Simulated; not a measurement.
CH8GaNO: nudged elastic band (part 2 of 2)

The same run, continued: CH8GaNO; RKS revPBE/def2-SVP. The run did not end well. It belongs to a series of runs on one base structure; here: band between the two ends.

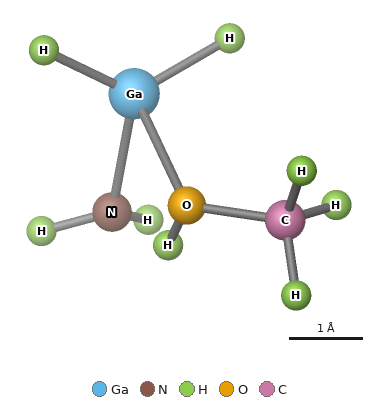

*The structure as given in the input (ball-and-stick view, seen at a tilt). Sticks mark near contacts.*

The last band as extended XYZ (Å, eV, eV/Å)
```
12
Properties=species:S:1:pos:R:3:forces:R:3 image=0 energy=-57067.17713
Ga   -1.4522   -0.2774    0.3916   -0.0039   0.0098  -0.0092
N    -0.0984   -1.2879    1.3407   -0.0020   0.0034   0.0023
H    -1.8029   -0.8463   -1.0468    0.0024   0.0011   0.0092
H    -2.3376    0.6917    1.2694    0.0042  -0.0040  -0.0027
H     0.7360    0.0859    0.5618    0.0001  -0.0009   0.0050
O     0.3802    0.8855    0.0328   -0.0080  -0.0031   0.0154
C     1.0401    1.0356   -1.2276    0.0007  -0.0052  -0.0040
H     0.0709   -2.2485    1.0189    0.0011  -0.0107  -0.0064
H    -0.1743   -1.3207    2.3647    0.0001   0.0007   0.0051
H     2.1086    1.3011   -1.0766    0.0075   0.0053  -0.0016
H     0.9798    0.1169   -1.8537    0.0023  -0.0014  -0.0032
H     0.5500    1.8642   -1.7750   -0.0045   0.0051  -0.0099
12
Properties=species:S:1:pos:R:3:forces:R:3 image=1 energy=-57067.15219
Ga   -1.5126   -0.2776    0.4067    0.0069  -0.0177   0.0154
N    -0.1113   -1.2914    1.3068   -0.0109  -0.0135   0.0175
H    -2.0378   -0.9310   -0.9371    0.0388   0.0101  -0.0164
H    -2.2773    0.7645    1.3141   -0.0043  -0.0064  -0.0055
H     0.6721   -0.0519    0.4785    0.0345   0.0569  -0.0126
O     0.3379    0.7713   -0.0585    0.0148   0.0331   0.0218
C     1.0967    1.0629   -1.2296   -0.0013   0.0022  -0.0046
H     0.0197   -2.2710    1.0283   -0.0211  -0.0177   0.0042
H    -0.0899   -1.2555    2.3331   -0.0281  -0.0295   0.0115
H     2.0816    1.4946   -0.9452    0.0145  -0.0010  -0.0351
H     1.2708    0.1672   -1.8684   -0.0293  -0.0148   0.0016
H     0.5503    1.8181   -1.8286   -0.0144  -0.0015   0.0020
12
Properties=species:S:1:pos:R:3:forces:R:3 image=2 energy=-57067.06814
Ga   -1.5392   -0.2127    0.3691    0.0220   0.0062  -0.0010
N    -0.0936   -1.2647    1.2659    0.0045   0.0006   0.0166
H    -2.2207   -0.9845   -0.8343    0.0640   0.0212  -0.0260
H    -2.2141    0.8460    1.3278   -0.0038   0.0007  -0.0144
H     0.5763   -0.3069    0.4810    0.0209   0.0162   0.0266
O     0.3034    0.6045   -0.1640    0.0224   0.0203   0.0305
C     1.1199    1.0770   -1.2200   -0.0139  -0.0011  -0.0015
H     0.0082   -2.2590    1.0298   -0.0197  -0.0123  -0.0030
H     0.0080   -1.1673    2.2837   -0.0242  -0.0310   0.0059
H     1.9901    1.6381   -0.8068   -0.0006  -0.0052  -0.0414
H     1.5140    0.2552   -1.8644   -0.0446  -0.0091   0.0031
H     0.5479    1.7744   -1.8678   -0.0269  -0.0066   0.0045
12
Properties=species:S:1:pos:R:3:forces:R:3 image=3 energy=-57067.27587
Ga   -1.4974   -0.1116    0.2764    0.1177   0.2774  -0.2424
N    -0.0735   -1.2485    1.2658    0.0450  -0.0084   0.0375
H    -2.1845   -0.9792   -0.8595    0.0635   0.0110  -0.0273
H    -2.2227    0.8266    1.3238    0.0147  -0.0100  -0.0183
H     0.5530   -0.5034    0.6832   -0.0339  -0.5761   0.5273
O     0.2786    0.6597   -0.1600   -0.0628   0.1186  -0.0305
C     1.0833    1.0865   -1.2276   -0.1037   0.0453  -0.0305
H     0.0508   -2.2340    1.0047    0.0709   0.0468  -0.0385
H     0.0154   -1.1575    2.2850    0.0345   0.0106  -0.0100
H     1.9870    1.6123   -0.8304   -0.0557   0.0094  -0.0503
H     1.4576    0.2460   -1.8690   -0.0827   0.0133  -0.0113
H     0.5525    1.8031   -1.8925   -0.0074   0.0620  -0.1056
12
Properties=species:S:1:pos:R:3:forces:R:3 image=4 energy=-57067.48002
Ga   -1.4338   -0.0349    0.2038    0.0648   0.0810  -0.0618
N    -0.1035   -1.2987    1.3118   -0.0138  -0.0249   0.0203
H    -2.1401   -0.9525   -0.8866    0.0944   0.0404  -0.0499
H    -2.1851    0.8338    1.2972    0.0170   0.0023  -0.0279
H     0.6248   -0.6865    0.8520    0.0648  -0.1554   0.1755
O     0.2885    0.7091   -0.1686    0.0060   0.0724   0.0179
C     1.0542    1.1289   -1.2621   -0.0386   0.0296  -0.0327
H     0.0247   -2.2821    1.0479   -0.0091  -0.0391   0.0235
H    -0.0387   -1.2049    2.3316   -0.0507  -0.0551   0.0641
H     1.9675    1.6535   -0.8866   -0.0201   0.0206  -0.0720
H     1.4174    0.2865   -1.9089   -0.0749   0.0040  -0.0171
H     0.5243    1.8478   -1.9315   -0.0397   0.0244  -0.0399
12
Properties=species:S:1:pos:R:3:forces:R:3 image=5 energy=-57067.56281
Ga   -1.3661   -0.0274    0.1699    0.0424   0.0179  -0.0035
N    -0.1103   -1.3213    1.3754    0.0121   0.0356   0.0000
H    -2.0371   -0.9637   -0.9290    0.0884   0.0278  -0.0385
H    -2.1645    0.8287    1.2412    0.0079  -0.0082  -0.0085
H     0.7028   -0.7870    0.9964    0.0078  -0.0533   0.0777
O     0.3337    0.7281   -0.1708    0.0347   0.0279   0.0323
C     1.0228    1.1646   -1.3087   -0.0138   0.0098  -0.0150
H    -0.0075   -2.3160    1.1423   -0.0302  -0.0375   0.0005
H    -0.1260   -1.2187    2.3974   -0.0534  -0.0305   0.0337
H     1.9764    1.6513   -0.9887    0.0005   0.0126  -0.0669
H     1.3073    0.3374   -2.0115   -0.0521  -0.0035  -0.0135
H     0.4687    1.9242   -1.9140   -0.0445   0.0014   0.0018
12
Properties=species:S:1:pos:R:3:forces:R:3 image=6 energy=-57067.60605
Ga   -1.3144   -0.0361    0.1516    0.0287   0.0102  -0.0018
N    -0.1084   -1.3106    1.4247    0.0200   0.0544   0.0055
H    -1.9007   -0.9843   -0.9846    0.0569   0.0163  -0.0206
H    -2.1833    0.7976    1.1853    0.0073  -0.0055  -0.0065
H     0.7359   -0.7881    1.1096   -0.0067  -0.0481   0.0584
O     0.3778    0.7442   -0.1495    0.0196   0.0230   0.0166
C     0.9934    1.1728   -1.3336   -0.0085   0.0086  -0.0119
H     0.0022   -2.3036    1.1884   -0.0190  -0.0480  -0.0024
H    -0.1958   -1.2207    2.4447   -0.0375  -0.0210   0.0160
H     2.0199    1.5447   -1.0976   -0.0017   0.0067  -0.0447
H     1.1136    0.3656   -2.1033   -0.0370  -0.0016  -0.0042
H     0.4600    2.0185   -1.8358   -0.0220   0.0049  -0.0044
12
Properties=species:S:1:pos:R:3:forces:R:3 image=7 energy=-57067.63413
Ga   -1.2525   -0.0486    0.1313    0.0143   0.0048  -0.0010
N    -0.1113   -1.3069    1.4780   -0.0004   0.0217   0.0214
H    -1.7638   -1.0157   -1.0257    0.0275   0.0064  -0.0076
H    -2.1840    0.7683    1.1242    0.0046  -0.0025  -0.0034
H     0.7729   -0.8163    1.2445    0.0035  -0.0214   0.0260
O     0.4274    0.7518   -0.1477    0.0095   0.0124   0.0050
C     0.9658    1.1939   -1.3657   -0.0044   0.0047  -0.0055
H    -0.0076   -2.3020    1.2444   -0.0101  -0.0235  -0.0016
H    -0.2832   -1.2241    2.4884   -0.0160  -0.0094  -0.0070
H     2.0420    1.4560   -1.2232   -0.0023   0.0026  -0.0221
H     0.9266    0.4291   -2.1853   -0.0183   0.0006  -0.0004
H     0.4677    2.1147   -1.7632   -0.0079   0.0036  -0.0038
12
Properties=species:S:1:pos:R:3:forces:R:3 image=8 energy=-57067.64425
Ga   -1.1809   -0.0631    0.1121    0.0026   0.0042  -0.0023
N    -0.1156   -1.3104    1.5336    0.0056  -0.0004  -0.0011
H    -1.6215   -1.0544   -1.0546    0.0011  -0.0019   0.0017
H    -2.1708    0.7315    1.0673   -0.0034   0.0022   0.0015
H     0.8101   -0.8663    1.4071   -0.0053  -0.0006  -0.0005
O     0.4742    0.7736   -0.1590    0.0055  -0.0017  -0.0050
C     0.9383    1.2265   -1.4053   -0.0060  -0.0011   0.0032
H    -0.0287   -2.3080    1.2998   -0.0011   0.0027   0.0049
H    -0.3867   -1.2327    2.5226   -0.0002  -0.0036  -0.0050
H     2.0424    1.3897   -1.3622   -0.0012   0.0014  -0.0009
H     0.7522    0.5091   -2.2471    0.0006   0.0036   0.0029
H     0.4871    2.2047   -1.7143    0.0018  -0.0048   0.0007
```

This output came from the following input.

Input
```yaml
crystal:
  periodic: [false, false, false]
  atoms:
    - { symbol: Ga, position_ang: [-1.452197, -0.277413, 0.391578] }
    - { symbol: "N", position_ang: [-0.098405, -1.287915, 1.340671] }
    - { symbol: H, position_ang: [-1.802935, -0.846338, -1.046822] }
    - { symbol: H, position_ang: [-2.337569, 0.691714, 1.269392] }
    - { symbol: H, position_ang: [0.735961, 0.085949, 0.561751] }
    - { symbol: O, position_ang: [0.380172, 0.885539, 0.032815] }
    - { symbol: C, position_ang: [1.040063, 1.035593, -1.227646] }
    - { symbol: H, position_ang: [0.070899, -2.248507, 1.018915] }
    - { symbol: H, position_ang: [-0.174332, -1.320725, 2.364653] }
    - { symbol: H, position_ang: [2.108639, 1.30112, -1.076579] }
    - { symbol: H, position_ang: [0.979803, 0.116883, -1.853741] }
    - { symbol: H, position_ang: [0.550002, 1.8642, -1.774986] }
basis:
  gaussian: { orbitals: def2-SVP }
hamiltonian:
  xc: revpbe
neb:
  order_check: false
  images: 7
  f_tol: 0.05
  max_iterations: 60
  optimiser: fire
  climbing: true
  final_atoms:
    - { symbol: Ga, position_ang: [-1.18094054, -0.06314394, 0.11210724] }
    - { symbol: "N", position_ang: [-0.11562092, -1.31041864, 1.53361159] }
    - { symbol: H, position_ang: [-1.6214992, -1.05443091, -1.05455257] }
    - { symbol: H, position_ang: [-2.17082281, 0.73147182, 1.06725246] }
    - { symbol: H, position_ang: [0.81006773, -0.86628091, 1.40710765] }
    - { symbol: O, position_ang: [0.47420526, 0.77361561, -0.15903301] }
    - { symbol: C, position_ang: [0.93832884, 1.22652175, -1.40526589] }
    - { symbol: H, position_ang: [-0.0286683, -2.3079623, 1.2997622] }
    - { symbol: H, position_ang: [-0.38666827, -1.23269323, 2.52263041] }
    - { symbol: H, position_ang: [2.0424157, 1.38966381, -1.36224452] }
    - { symbol: H, position_ang: [0.75224865, 0.5090733, -2.24708524] }
    - { symbol: H, position_ang: [0.48705485, 2.20468365, -1.71428934] }
  initial_path:
    images:
      - { positions_ang: [[-1.452197, -0.277413, 0.391578], [-0.098405, -1.287915, 1.340671], [-1.802935, -0.846338, -1.046822], [-2.337569, 0.691714, 1.269392], [0.735961, 0.085949, 0.561751], [0.380172, 0.885539, 0.032815], [1.040063, 1.035593, -1.227646], [0.070899, -2.248507, 1.018915], [-0.174332, -1.320725, 2.364653], [2.108639, 1.30112, -1.076579], [0.979803, 0.116883, -1.853741], [0.550002, 1.8642, -1.774986]] }
      - { positions_ang: [[-1.51968945, -0.2494761, 0.37663592], [-0.08923602, -1.29642608, 1.33513529], [-1.97559654, -0.85825673, -0.98393967], [-2.33498286, 0.7348596, 1.28080267], [0.67215312, -0.04170459, 0.54171902], [0.34672912, 0.79235283, -0.06510437], [1.07394171, 1.04821958, -1.22972726], [0.10784707, -2.25270084, 1.03496894], [-0.07750153, -1.27088604, 2.34147649], [2.0664445, 1.38225119, -0.97394567], [1.14990601, 0.16629802, -1.85111182], [0.58008587, 1.84556916, -1.80690853]] }
      - { positions_ang: [[-1.58718191, -0.2215392, 0.36169383], [-0.08006704, -1.30493717, 1.32959958], [-2.14825808, -0.87017547, -0.92105733], [-2.33239672, 0.7780052, 1.29221334], [0.60834524, -0.16935818, 0.52168704], [0.31328625, 0.69916666, -0.16302375], [1.10782042, 1.06084616, -1.23180853], [0.14479514, -2.25689467, 1.05102288], [0.01932893, -1.22104707, 2.31829997], [2.02425001, 1.46338239, -0.87131235], [1.32000902, 0.21571304, -1.84848264], [0.61016974, 1.82693831, -1.83883106]] }
      - { positions_ang: [[-1.65467436, -0.1936023, 0.34675175], [-0.07089806, -1.31344825, 1.32406386], [-2.32091962, -0.8820942, -0.858175], [-2.32981058, 0.82115081, 1.30362402], [0.54453736, -0.29701177, 0.50165506], [0.27984337, 0.60598049, -0.26094312], [1.14169912, 1.07347275, -1.23388979], [0.18174322, -2.26108851, 1.06707682], [0.1161594, -1.17120811, 2.29512346], [1.98205551, 1.54451358, -0.76867902], [1.49011202, 0.26512805, -1.84585346], [0.64025361, 1.80830747, -1.87075359]] }
      - { positions_ang: [[-1.72216682, -0.1656654, 0.33180967], [-0.06172908, -1.32195934, 1.31852815], [-2.49358116, -0.89401294, -0.79529266], [-2.32722444, 0.86429641, 1.31503469], [0.48072949, -0.42466536, 0.48162309], [0.2464005, 0.51279432, -0.3588625], [1.17557783, 1.08609933, -1.23597106], [0.21869129, -2.26528235, 1.08313076], [0.21298987, -1.12136914, 2.27194695], [1.93986102, 1.62564477, -0.6660457], [1.66021503, 0.31454307, -1.84322428], [0.67033748, 1.78967662, -1.90267612]] }
      - { positions_ang: [[-1.58686025, -0.14003504, 0.27688406], [-0.07520204, -1.31907416, 1.37229901], [-2.27556067, -0.93411743, -0.86010764], [-2.28812403, 0.83109026, 1.25308913], [0.56306405, -0.53506925, 0.71299423], [0.30335169, 0.57799964, -0.30890513], [1.11626558, 1.12120493, -1.27829476], [0.15685139, -2.27595234, 1.13728862], [0.06307533, -1.14920016, 2.33461781], [1.96549969, 1.56664953, -0.8400954], [1.43322344, 0.36317563, -1.94418952], [0.62451682, 1.89342838, -1.85557942]] }
      - { positions_ang: [[-1.45155368, -0.11440467, 0.22195845], [-0.088675, -1.31618899, 1.42606987], [-2.05754018, -0.97422192, -0.92492261], [-2.24902362, 0.79788411, 1.19114357], [0.64539861, -0.64547314, 0.94436537], [0.36030288, 0.64320496, -0.25894775], [1.05695334, 1.15631054, -1.32061847], [0.0950115, -2.28662232, 1.19144648], [-0.0868392, -1.17703119, 2.39728868], [1.99113836, 1.50765429, -1.01414511], [1.20623184, 0.41180818, -2.04515476], [0.57869617, 1.99718014, -1.80848273]] }
      - { positions_ang: [[-1.31624711, -0.08877431, 0.16703285], [-0.10214796, -1.31330381, 1.47984073], [-1.83951969, -1.01432642, -0.98973759], [-2.20992322, 0.76467797, 1.12919802], [0.72773317, -0.75587703, 1.17573651], [0.41725407, 0.70841029, -0.20899038], [0.99764109, 1.19141614, -1.36294218], [0.0331716, -2.29729231, 1.24560434], [-0.23675374, -1.20486221, 2.45995955], [2.01677703, 1.44865905, -1.18819481], [0.97924025, 0.46044074, -2.14612], [0.53287551, 2.10093189, -1.76138603]] }
      - { positions_ang: [[-1.18094054, -0.06314394, 0.11210724], [-0.11562092, -1.31041864, 1.53361159], [-1.6214992, -1.05443091, -1.05455257], [-2.17082281, 0.73147182, 1.06725246], [0.81006773, -0.86628091, 1.40710765], [0.47420526, 0.77361561, -0.15903301], [0.93832884, 1.22652175, -1.40526589], [-0.0286683, -2.3079623, 1.2997622], [-0.38666827, -1.23269323, 2.52263041], [2.0424157, 1.38966381, -1.36224452], [0.75224865, 0.5090733, -2.24708524], [0.48705485, 2.20468365, -1.71428934]] }
```

Command:
```bash
dft run input.yaml --threads 2 --pin off --max-ram 3072MiB --backend cpu --events-out ev --progress --plain --runs-dir out
```

Outcome

```json
{"quantity": "outcome", "value": "not converged"}
{"quantity": "highest image above the start (band not converged)", "value": "0.109 eV"}
{"quantity": "highest image above the end", "value": "0.576 eV"}
{"quantity": "hardware", "value": "2 threads of Arm Neoverse V1, 24 GiB of memory available, shared host"}
{"quantity": "wall time", "value": "14 min (CPU time 28 min)"}
{"quantity": "peak memory", "value": "0.16 GiB"}
```

The run did not converge: “NEB band did not converge after 60 iterations: max|band force component| = 9.65e-2 eV/Å (threshold 5.0e-2); raise `neb.max_iterations` in a new run, which can start from the last band evaluated (`neb.initial_path`, with `crystal.atoms` and `neb.final_atoms` set to its first and last images), add images, or start from endpoints closer to local minima …” Its last values aren't those of a finished run.
